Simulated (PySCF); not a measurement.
## Run report: Si₃S₃F₆, NMR shielding calculation

System: Si₃S₃F₆ (cyclo-(F2SiS)3).
Method: GIAO PBE0/pcSseg-1 NMR shielding, non-relativistic, gas phase (PySCF 2.14.0).

The geometry comes from this level: PBE0-D3(BJ)/def2-SVP. It belongs to a series of runs on one base structure; here: F, n=3. Figures and captions count atoms from 1; the log counts them from 0 in places.

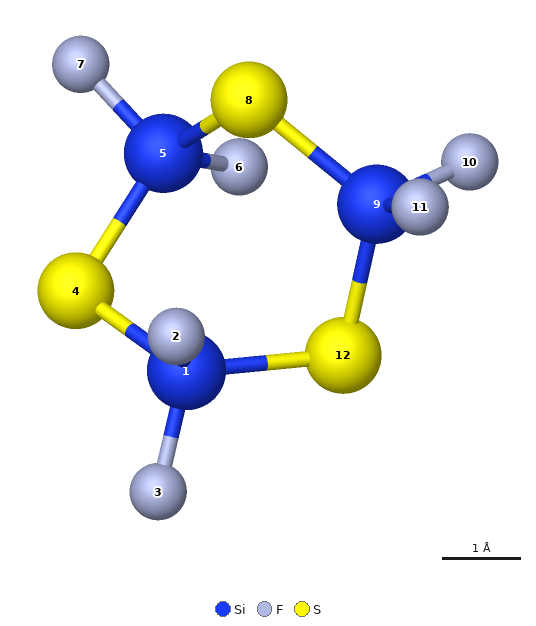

*The structure as given in the input (ball-and-stick view, seen at a tilt; atoms are numbered from 1 in the order of the input).*

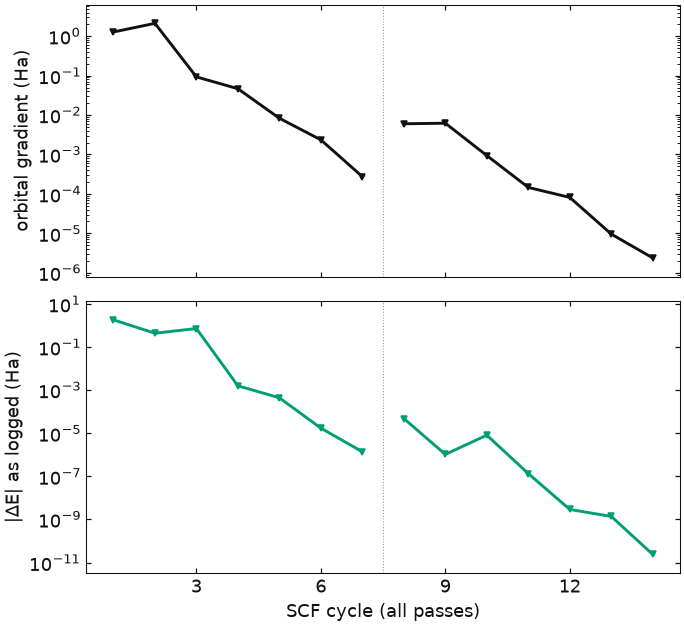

*Convergence of the self-consistent field: orbital gradient and size of the energy change against the SCF cycle. The dotted line marks the change from a coarse to the final integration grid.*

The first 7 cycles use a coarse grid, the final grid takes over at cycle 8, and the field converges after 14 cycles in all.

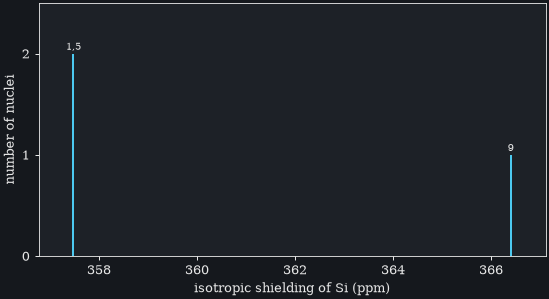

*Isotropic shieldings of the silicon nuclei in this fixed geometry, labelled by atom number; shielding grows to the right, so chemical shift grows to the left.*

The least shielded is Si1 (357.4 ppm), the most shielded Si9 (366.4 ppm).

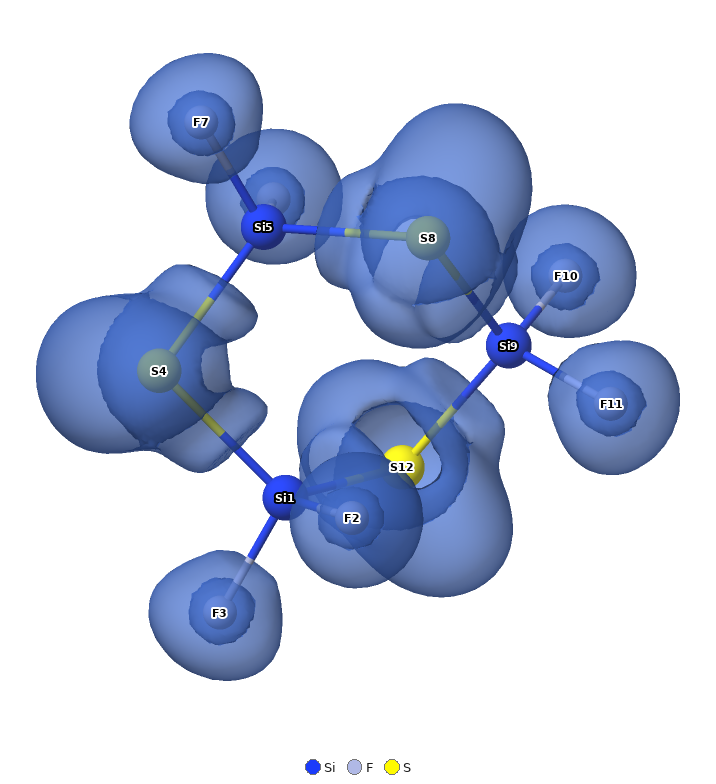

*Isosurface of the ELF at 0.75 (blue), seen at a tilt. Core shells and regions of very low density are left out.*

Values along some short contacts: Si–F (1.60 Å): the ELF peaks at about 0.80 between the atoms. Si–S (2.12 Å): the ELF peaks at about 0.90 between the atoms (localised, shared-pair bonding).

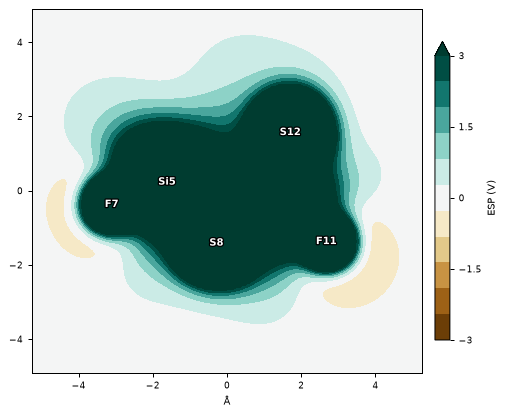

*Molecular electrostatic potential on the plane of atoms F7, Si5 and S8.*

Atoms in the plane: Si, F and S.

The input and output of the run follow.

Input file
```
{"job": {"kind": "nmr", "xc": "PBE0", "basis": "pcSseg-1"}, "charge": 0, "multiplicity": 1}
Si     1.298211     0.522193    -1.252654
F      1.131892     2.065773    -0.850924
F      2.236624     0.452990    -2.546125
S      2.304615    -0.546745     0.279402
Si     0.619954    -0.979387     1.491831
F     -0.111973    -2.319650     1.003486
F      1.186048    -1.238569     2.965516
S     -0.786514     0.604233     1.646453
Si    -1.777189     0.405687    -0.215314
F     -3.014492    -0.607587    -0.138164
F     -2.392818     1.852969    -0.513946
S     -0.578897    -0.294646    -1.818551
```

The first line tells a small driver script what to run in PySCF; the rest is the geometry in Å.

Command:
```bash
OMP_NUM_THREADS=2 python <driver script> task.json out
```

Log
```
coarse grid: 16264 points
cycle   1  E = -2660.8214722811  dE =  1.811e+00  |g| = 1.282e+00  |ddm| = 3.910e+00
cycle   2  E = -2660.3894168807  dE =  4.321e-01  |g| = 2.123e+00  |ddm| = 2.435e+00
cycle   3  E = -2661.1055466704  dE = -7.161e-01  |g| = 9.310e-02  |ddm| = 1.515e+00
cycle   4  E = -2661.1071236493  dE = -1.577e-03  |g| = 4.666e-02  |ddm| = 1.497e-01
cycle   5  E = -2661.1075609946  dE = -4.373e-04  |g| = 8.312e-03  |ddm| = 5.421e-02
cycle   6  E = -2661.1075781579  dE = -1.716e-05  |g| = 2.353e-03  |ddm| = 1.298e-02
cycle   7  E = -2661.1075795249  dE = -1.367e-06  |g| = 2.748e-04  |ddm| = 2.622e-03
final grid: 140640 points
cycle   8  E = -2661.2137349031  dE = -4.777e-05  |g| = 6.019e-03  |ddm| = 2.616e-02
cycle   9  E = -2661.2137338662  dE =  1.037e-06  |g| = 6.217e-03  |ddm| = 1.330e-02
cycle  10  E = -2661.2137419478  dE = -8.082e-06  |g| = 9.383e-04  |ddm| = 7.199e-03
cycle  11  E = -2661.2137420807  dE = -1.329e-07  |g| = 1.460e-04  |ddm| = 6.487e-04
cycle  12  E = -2661.2137420836  dE = -2.894e-09  |g| = 8.142e-05  |ddm| = 2.062e-04
cycle  13  E = -2661.2137420849  dE = -1.370e-09  |g| = 9.555e-06  |ddm| = 7.973e-05
cycle  14  E = -2661.2137420850  dE = -2.365e-11  |g| = 2.371e-06  |ddm| = 1.162e-05
converged SCF energy = -2661.2137420850

GIAO shielding tensors (ppm)
atom      isotropic    diamagn.    paramagn.     s11        s22        s33       span
  0 Si     357.423     878.686    -521.264    339.788    346.440    386.041     46.253
  1 F      265.757     470.928    -205.171    221.446    232.060    343.765    122.319
  2 F      288.951     465.897    -176.946    232.570    285.874    348.408    115.838
  3 S      597.875    1060.390    -462.515    574.748    575.541    643.335     68.587
  4 Si     357.539     878.666    -521.127    340.471    346.033    386.113     45.641
  5 F      266.112     470.797    -204.685    221.149    232.941    344.247    123.098
  6 F      288.898     465.892    -176.994    232.180    286.283    348.231    116.050
  7 S      596.639    1062.136    -465.497    555.649    594.577    639.692     84.043
  8 Si     366.401     878.079    -511.678    337.748    357.228    404.228     66.480
  9 F      279.300     467.171    -187.871    222.350    267.208    348.341    125.992
 10 F      279.190     467.213    -188.023    222.329    267.467    347.773    125.444
 11 S      596.543    1062.081    -465.538    555.195    594.573    639.862     84.667
```

Results in brief

- outcome: converged
- total energy: −2661.213742 hartree
- HOMO: −8.97 eV
- LUMO: −1.33 eV
- dipole moment: 0.53 D
- isotropic shielding, Si: 357.4 to 366.4 ppm
- isotropic shielding, F: 265.8 to 289.0 ppm
- isotropic shielding, S: 596.5 to 597.9 ppm
- hardware: 2 CPU threads, shared host
- wall time: 58 s (CPU time 2.2 min)
- peak memory: 2.2 GiB

Hardware used: 2 threads of Intel Xeon Platinum 8259CL. The machine was shared with other jobs.
